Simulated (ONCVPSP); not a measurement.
# An ONCV potential for oxygen, from input to tests

Aim: build the potential from the settings below, then test how well it stands in for the atom: other configurations, scattering, ghost states and the plane-wave cutoff that it needs.

Program: ONCVPSP 4.0.1.1 (patched build). Reference atom: PBE, scalar-relativistic, spherical and spin-unpolarised. All values are calculated.

**1. Settings**

Typed settings, in words:

```json
{"element": "oxygen (O, Z = 8)", "type": "optimised norm-conserving Vanderbilt (ONCV)", "frozen core": "[He]", "valence charge": "6", "reference configuration": "2s2 2p3.5 (charge +0.5)", "partial waves": "2s: rc 0.60 bohr, ncon 4, nbas 8, qcut 12.8 1/bohr, 3 projectors, debl 0.3 Ha; 2p: rc 1.85 bohr, ncon 3, nbas 7, qcut 7 1/bohr, 2 projectors, debl 2.3 Ha; d scattering state at 0.4 Ha: rc 1.70 bohr, ncon 4, nbas 8, qcut 6.6 1/bohr, 3 projectors, debl 3.7 Ha", "local potential": "polynomial inside 0.55 bohr (lpopt 5, dvloc0 4 Ha)", "core correction": "Teter function, fcfact 3.75, rcfact 1.3"}
```

An earlier all-electron run gives the scale for the radii.

All-electron outer shells of the reference configuration (PBE, scalar-relativistic, ld1.x):

```json
{"shell": "1s", "level (eV)": "-523.43", "outermost node (bohr)": "–", "outermost maximum (bohr)": "0.13"}
{"shell": "2s", "level (eV)": "-31.39", "outermost node (bohr)": "0.28", "outermost maximum (bohr)": "0.87"}
{"shell": "2p", "level (eV)": "-16.28", "outermost node (bohr)": "–", "outermost maximum (bohr)": "0.81"}
```

**2. Generation**

Input file O.dat:

```
# ATOM AND REFERENCE CONFIGURATION
# atsym  z   nc   nv     iexc    psfile
  O 8.00    1    2        4      upf
#
#   n    l    f
    1    0    2.00
    2    0    2.00
    2    1    3.50
#
# PSEUDOPOTENTIAL AND OPTIMIZATION
# lmax
    2
#
#   l,   rc,      ep,       ncon, nbas, qcut
    0    0.60    0.00    4    8   12.80
    1    1.85    0.00    3    7    7.00
    2    1.70    0.40    4    8    6.60
#
# LOCAL POTENTIAL
# lloc, lpopt,  rc(5),   dvloc0
    4    5    0.55    4.00
#
# VANDERBILT-KLEINMAN-BYLANDER PROJECTORs
# l, nproj, debl
    0    3    0.30
    1    2    2.30
    2    3    3.70
#
# MODEL CORE CHARGE
# icmod, fcfact, rcfact
    3    3.75    1.30
#
# LOG DERIVATIVE ANALYSIS
# epsh1, epsh2, depsh
   -3.00    5.00    0.02
#
# OUTPUT GRID
# rlmax, drl
    6.00    0.01
#
# TEST CONFIGURATIONS
# ncnf
    4
# nvcnf
#   n    l    f
    2
    2    0    2.00
    2    1    4.00
#
    2
    2    0    2.00
    2    1    3.00
#
    2
    2    0    2.00
    2    1    2.00
#
    2
    2    0    1.00
    2    1    5.00
#
```

Launch:

```sh
$ oncvpsp.x < O.dat > O.out
```

The output, O.out (without the consistency checks and plot data):

```text
ONCVPSP  (Optimized Norm-Conservinng Vanderbilt PSeudopotential)
scalar-relativistic version 4.0.1.1, modified

#   n    l    f        energy (Ha)
    1    0    2.00    -1.9235576E+01
    2    0    2.00    -1.1536335E+00
    2    1    3.50    -5.9818768E-01

Reference configufation results
  iterations    20
  all-electron total energy (Ha)   -7.47708363D+01

Begin loop to  construct optimized pseudo wave functions
and semi-local pseudopoentials for all angular momenta

WARNING wellstate: negative energy specified for n= 3 l=  0
WARNING scattering state with energy  0.25000000
WARNING will be used for the first projector

   Wellstate for l =  0  n =  3
     eigenvalue =   0.2500
     asymptotic potential =   0.7500
     half-point radius =  3.5083

   Wellstate for l =  0  n =  4
     eigenvalue =   0.5500
     asymptotic potential =   1.0500
     half-point radius =  6.0054

Calculating optimized projector #   1

 for l=   0

    Fraction of norm inside rc  0.118789
    Optimizing pswf for qcut=  12.78 a_B^-1,  ecut=  81.66 Ha
    Residual kinetic energy error=  1.35D-03 Ha

    Energy error per electron        Cutoff
         Ha          eV             Ha
         0.01000     0.27211       27.45
         0.00100     0.02721       99.05
         0.00010     0.00272      456.00
         0.00001     0.00027      616.94

Calculating optimized projector #   2

 for l=   0

    Fraction of norm inside rc  0.023386
    Optimizing pswf for qcut=  12.78 a_B^-1,  ecut=  81.66 Ha
    Residual kinetic energy error=  2.03D-04 Ha

    Energy error per electron        Cutoff
         Ha          eV             Ha
         0.01000     0.27211       21.08
         0.00100     0.02721       37.79
         0.00010     0.00272      339.40
         0.00001     0.00027      651.50

Calculating optimized projector #   3

 for l=   0

    Fraction of norm inside rc  0.013142
    Optimizing pswf for qcut=  12.78 a_B^-1,  ecut=  81.66 Ha
    Residual kinetic energy error=  1.28D-04 Ha

    Energy error per electron        Cutoff
         Ha          eV             Ha
         0.01000     0.27211       17.10
         0.00100     0.02721       35.52
         0.00010     0.00272      137.09
         0.00001     0.00027      624.80

   Wellstate for l =  1  n =  4
     eigenvalue =   1.7018
     asymptotic potential =   2.2018
     half-point radius =  3.5185

Calculating optimized projector #   1

 for l=   1

    Fraction of norm inside rc  0.863098
    Optimizing pswf for qcut=   6.99 a_B^-1,  ecut=  24.45 Ha
    Residual kinetic energy error=  4.41D-06 Ha

    Energy error per electron        Cutoff
         Ha          eV             Ha
         0.01000     0.27211       14.49
         0.00100     0.02721       18.17
         0.00010     0.00272       21.04
         0.00001     0.00027       23.53

Calculating optimized projector #   2

 for l=   1

    Fraction of norm inside rc  0.192192
    Optimizing pswf for qcut=   6.99 a_B^-1,  ecut=  24.45 Ha
    Residual kinetic energy error=  5.65D-05 Ha

    Energy error per electron        Cutoff
         Ha          eV             Ha
         0.01000     0.27211       16.24
         0.00100     0.02721       20.26
         0.00010     0.00272       23.61
         0.00001     0.00027       58.21

   Wellstate for l =  2  n =  3
     eigenvalue =   0.4000
     asymptotic potential =   0.9000
     half-point radius =  4.1336

   Wellstate for l =  2  n =  5
     eigenvalue =   4.1000
     asymptotic potential =   4.6000
     half-point radius =  3.0767

   Wellstate for l =  2  n =  7
     eigenvalue =   7.8000
     asymptotic potential =   8.3000
     half-point radius =  3.4108

Calculating optimized projector #   1

 for l=   2

    Fraction of norm inside rc  0.076780
    Optimizing pswf for qcut=   6.60 a_B^-1,  ecut=  21.77 Ha
    Residual kinetic energy error=  2.56D-06 Ha

    Energy error per electron        Cutoff
         Ha          eV             Ha
         0.01000     0.27211        4.09
         0.00100     0.02721        9.52
         0.00010     0.00272       14.94
         0.00001     0.00027       19.20

Calculating optimized projector #   2

 for l=   2

    Fraction of norm inside rc  0.155141
    Optimizing pswf for qcut=   6.60 a_B^-1,  ecut=  21.77 Ha
    Residual kinetic energy error=  8.73D-04 Ha

    Energy error per electron        Cutoff
         Ha          eV             Ha
         0.01000     0.27211       16.03
         0.00100     0.02721       21.49
         0.00010     0.00272       43.54
         0.00001     0.00027       98.11

Calculating optimized projector #   3

 for l=   2

    Fraction of norm inside rc  0.102550
    Optimizing pswf for qcut=   6.60 a_B^-1,  ecut=  21.77 Ha
    Residual kinetic energy error=  7.60D-03 Ha

    Energy error per electron        Cutoff
         Ha          eV             Ha
         0.01000     0.27211       20.83
         0.00100     0.02721       27.14
         0.00010     0.00272       48.04
         0.00001     0.00027       97.07

Construct Vanderbilt / Kleinmman-Bylander projectors

B matrix Hermiticity error, ll=   0
   1   2    5.1483E-05
   1   3   -4.7308E-05
   2   3    3.8658E-06

  Orthonormal projector coefficients -6.3407E+02 -8.1778E+01  9.0346E+00

B matrix Hermiticity error, ll=   1
   1   2   -8.2037E-05

  Orthonormal projector coefficients -2.6066E+00 -1.3345E+00

B matrix Hermiticity error, ll=   2
   1   2   -4.9271E-05
   1   3    2.9026E-05
   2   3   -1.1052E-04

  Orthonormal projector coefficients  3.5499E+00 -2.5451E+00 -1.2244E+00

Model core correction analysis
  based on d2Exc/dn_idn_j

d2excae - all-electron derivatives

   -5.699146D-02   -4.991672D-02
   -4.991919D-02   -4.876754D-02

d2excps - pseudofunction derivatives with no core correction

   -5.588556D-02   -5.140952D-02
   -5.141098D-02   -4.886101D-02

rms 2nd derivative error    1.192227E-03

rmatch, rhocmatch    0.4088    7.3330

Teter function model core charge with specified parameters

d2excps - pseudofunction derivatives with core correction

   -5.478062D-02   -5.130441D-02
   -5.130537D-02   -4.895089D-02

rms 2nd derivative error    1.480592E-03

Pseudoatom total energy  -15.193033

Diagnostic tests using Vanderbilt-Kleinman-Bylander pseudopotentials
  1 or more projectors used as specified by nproj input data

   l    rcore       rmatch      e in        delta e   norm test  slope test

   0   0.6031116   0.6214234  -1.1536335   0.0000051   1.0000568   1.0000511
   0   0.6031116   0.6214234   0.2500000   0.0000599   1.0003368   1.0003368
   0   0.6031116   0.6214234   0.5500000   0.0000678   1.0003449   1.0003449

   1   1.8570265   1.9134098  -0.5981877  -0.0000167   1.0000091   0.9999925
   1   1.8570265   1.9134098   1.7018123  -0.0000728   1.0000704   1.0000704

   2   1.7078368   1.7596904   0.4000000   0.0000072   1.0000471   1.0000471
   2   1.7078368   1.7596904   4.1000000   0.0000129   1.0001261   1.0001261
   2   1.7078368   1.7596904   7.8000000   0.0001594   1.0003637   1.0003637

 Testing for bound ghosts
   n   l    E NL Schr. Eq   E Basis Diag.   E Cutoff

       0                      -20.611217    950.57  WARNING - GHOST(-)
   1   0       -1.153628       -0.780629    950.57

   2   1       -0.598204       -0.597939     64.57

   3   2       -0.014500        0.303057    150.93

 Testing for highly-localized positive-energy ghosts
       l    <radius>/rc     E Basis Diag.   E Cutoff

       0        0.722924       13.511421    950.57  WARNING - GHOST(+)

Test configuration 0

   n   l     f        eae           eps        diff
   1   0  2.0000  -19.23557616
   2   0  2.0000   -1.15363347   -1.15362841    5.05D-06
   2   1  3.5000   -0.59818768   -0.59820439   -1.67D-05

    Total energies and differences
      AE_ref= -7.47708363D+01  AE_tst= -7.47708363D+01  dif=  0.00D+00
      PS_ref= -1.51930333D+01  PS_tst= -1.51930333D+01  dif= -5.33D-15
      PSP excitation error=  5.33D-15

Test configuration 1

   n   l     f        eae           eps        diff
   1   0  2.0000  -18.91476935
   2   0  2.0000   -0.88057190   -0.87985872    7.13D-04
   2   1  4.0000   -0.33186936   -0.33388667   -2.02D-03

    Total energies and differences
      AE_ref= -7.47708363D+01  AE_tst= -7.50018258D+01  dif= -2.31D-01
      PS_ref= -1.51930333D+01  PS_tst= -1.54246731D+01  dif= -2.32D-01
      PSP excitation error=  6.50D-04

Test configuration 2

   n   l     f        eae           eps        diff
   1   0  2.0000  -19.60819054
   2   0  2.0000   -1.45761465   -1.45649463    1.12D-03
   2   1  3.0000   -0.89851879   -0.89275961    5.76D-03

    Total energies and differences
      AE_ref= -7.47708363D+01  AE_tst= -7.43980121D+01  dif=  3.73D-01
      PS_ref= -1.51930333D+01  PS_tst= -1.48214431D+01  dif=  3.72D-01
      PSP excitation error=  1.23D-03

Test configuration 3

   n   l     f        eae           eps        diff
   1   0  2.0000  -20.49678569
   2   0  2.0000   -2.14418580   -2.13199133    1.22D-02
   2   1  2.0000   -1.58911092   -1.55524661    3.39D-02

    Total energies and differences
      AE_ref= -7.47708363D+01  AE_tst= -7.31637494D+01  dif=  1.61D+00
      PS_ref= -1.51930333D+01  PS_tst= -1.36048306D+01  dif=  1.59D+00
      PSP excitation error=  1.89D-02

Test configuration 4

   n   l     f        eae           eps        diff
   1   0  2.0000  -18.94122740
   2   0  1.0000   -0.89742521   -0.90115750   -3.73D-03
   2   1  5.0000   -0.34733384   -0.35287654   -5.54D-03

    Total energies and differences
      AE_ref= -7.47708363D+01  AE_tst= -7.44524220D+01  dif=  3.18D-01
      PS_ref= -1.51930333D+01  PS_tst= -1.48775233D+01  dif=  3.16D-01
      PSP excitation error=  2.90D-03
```

It took 6.3 s on 1 thread of Neoverse-N1, shared host.

The projector energies used in the s channel were -1.154, 0.250, 0.550 Ha; the program set a typed value aside.

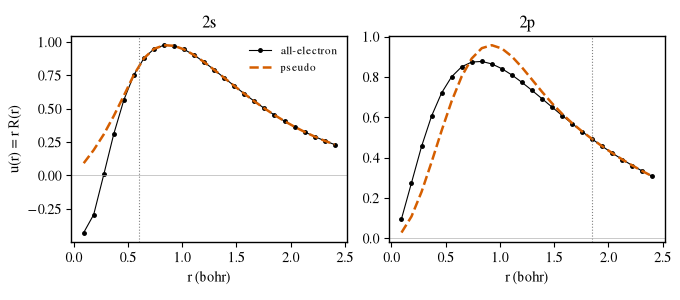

All-electron and pseudo partial waves (2s, 2p), with the matching radii dotted. The curves join 26 sampled radii.

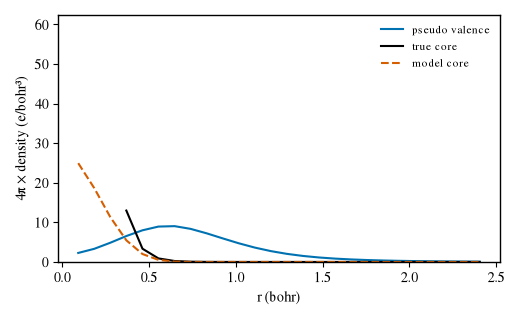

Valence density, true core and model core. The true core is left out near the nucleus, where the program caps it.

**3. Transferability, from the output's test configurations**

Excitation and ionisation energies from 2s2 2p3.5, with the error of the potential.

| valence configuration | charge | ΔE all-electron (eV) | error AE − PS (meV) |
| --- | --- | --- | --- |
| 2s2 2p4 | 0 | -6.286 | +18 |
| 2s2 2p3 | +1 | 10.145 | +33 |
| 2s2 2p2 | +2 | 43.731 | +514 |
| 2s1 2p5 | 0 | 8.664 | +79 |

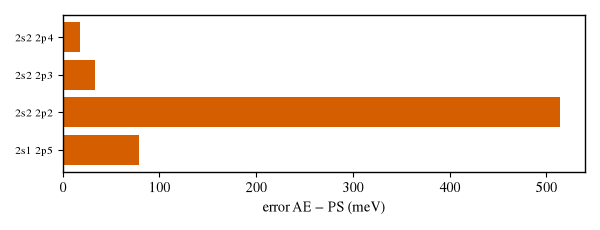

Error of the potential in each test configuration.

**4. Does it scatter like the atom?**

Taken from the files of the generation run. The phase is arctan(r·R′/R) of the radial function R, unwrapped, with energies in Ha. A pole is an energy at which the radial function vanishes at the test radius. The pseudo phase is shifted by a multiple of π to meet the all-electron one at the reference energy. Levels narrower than the energy grid can be missing from the poles. The last column is the largest difference on the grid between −0.5 and +0.5 Ha.

| channel | radius (bohr) | reference (Ha) | poles AE | poles PS | window around the reference with phases within 0.05 rad (Ha) | largest difference near zero (rad) |
| --- | --- | --- | --- | --- | --- | --- |
| s | 0.61 | -1.15 | none | none | the whole range | 0.000 |
| p | 1.88 | -0.60 | -0.28, 4.11 | -0.28, 4.10 | the whole range | 0.001 |
| d | 1.73 | 0.40 | 3.33 | 3.33 | the whole range | 0.000 |

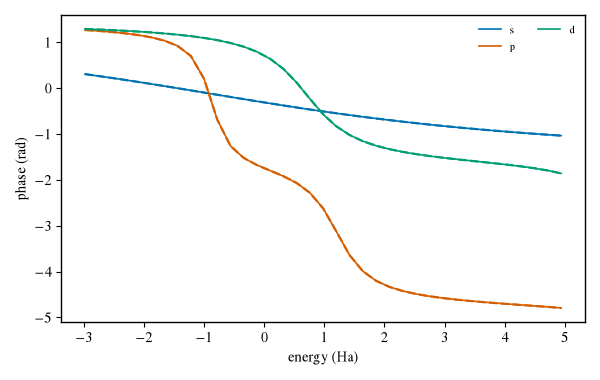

Phases by channel: all-electron solid, pseudo dashed.

**5. Convergence and ghost test**

Read off the output, the cutoffs (Ha) at which the residual kinetic energy of the hardest occupied pseudo-wave falls to 1 and 0.1 mHa per electron: 99 Ha and 456 Ha.

The program's own ghost test: GHOST(-) flagged for s at -560.9 eV; GHOST(+) flagged for s at 367.7 eV.

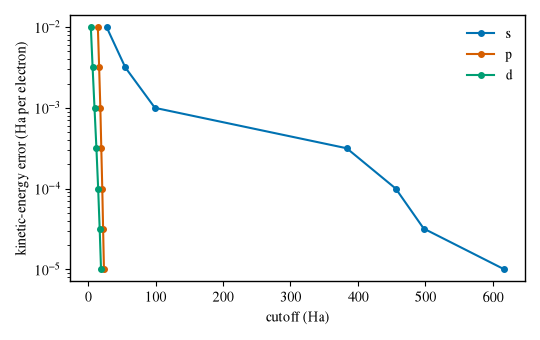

Convergence profile of the first projector's wave in each channel.

**6. Outcome**

| quantity | value |
| --- | --- |
| cutoffs for 1 and 0.1 mHa per electron, occupied waves | 99 Ha and 456 Ha |
| bound ghosts | s at -560.86 eV |
| GHOST(+) flags | s at 368 eV |
| largest test error (AE − PS) | +514 meV, for 2s2 2p2 |
| largest phase difference near zero energy, channels read | 0.001 rad |
| rms error of d²Exc/dn², without and with the model core | 1.19 and 1.48 mHa |
| projector energies reset by the program | s: -1.154, 0.250, 0.550 Ha |

What this shows: A bound ghost (s) makes it unfit for use: electrons can fall into a state that the atom doesn't have. The worst unpolarised test, 2s2 2p2, is off by 514 meV on 43.7 eV; by total energies transferability rates as poor. By its cutoff, 99 Ha for the looser tolerance, it is very hard. The tighter tolerance needs 456 Ha, and converged work needs a cutoff nearer that. At the looser tolerance the 2s wave is the slowest; 2p needs 18 Ha. Near zero energy the phases of the channels with partial waves agree within 0.001 rad. The program also flags highly localised states, GHOST(+) (s). These are tests on the free atom; a crystal test is still owed.
